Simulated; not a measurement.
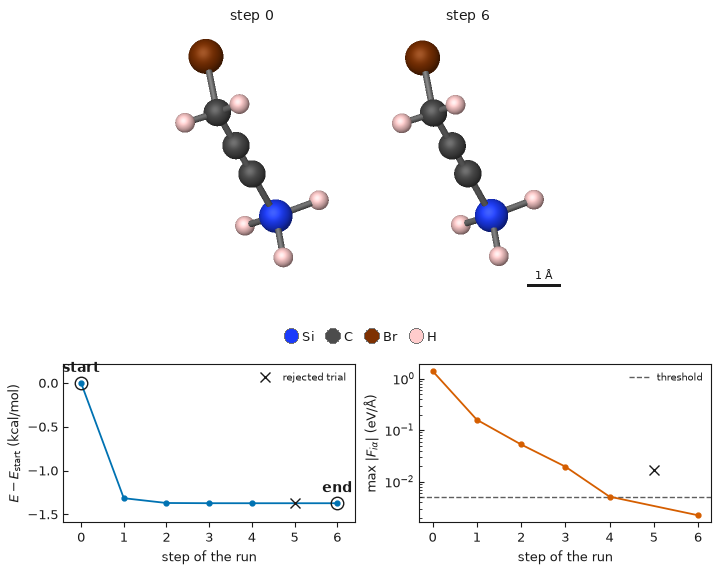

First and last geometry of a relaxation of C3H5BrSi, with the history of the run. The picture is a ball-and-stick view, seen from a free direction.

The start comes from PBE-D4/def2-SVP.

The calculation used RKS PBE0-D4/def2-TZVP. Set-up: force threshold 0.005 eV/Å; at most 150 steps.

**What do the curves and the structures tell?**

It converged. The largest move after the best rigid fit is that of the Br atom, 0.052 Å. By element the largest moves are Br 0.052 Å, H 0.041 Å, Si 0.023 Å, C 0.020 Å. Among the contacts that change: Br–C 1.987 → 1.957 Å, C–C 1.232 → 1.209 Å, H–Si 1.502 → 1.483 Å, C–H 1.107 → 1.089 Å. Over 5 accepted moves (6 points after the start) the energy falls by 1.37 kcal/mol. Largest force component: 1.4 eV/Å at the start, 0.0022 eV/Å at the end. The line search rejected the trial step at point 5 of the run, counted from 0.

Timing: the PBE0-D4/def2-TZVP relaxation behind this (10 atoms in its input) took 34 s of wall time on 4 threads of Arm Neoverse V1. The command was `dft run in.yaml --threads 4 --pin off --events-out ev --progress --plain --max-ram 10444MiB`. The host was shared, and the program was a development build.
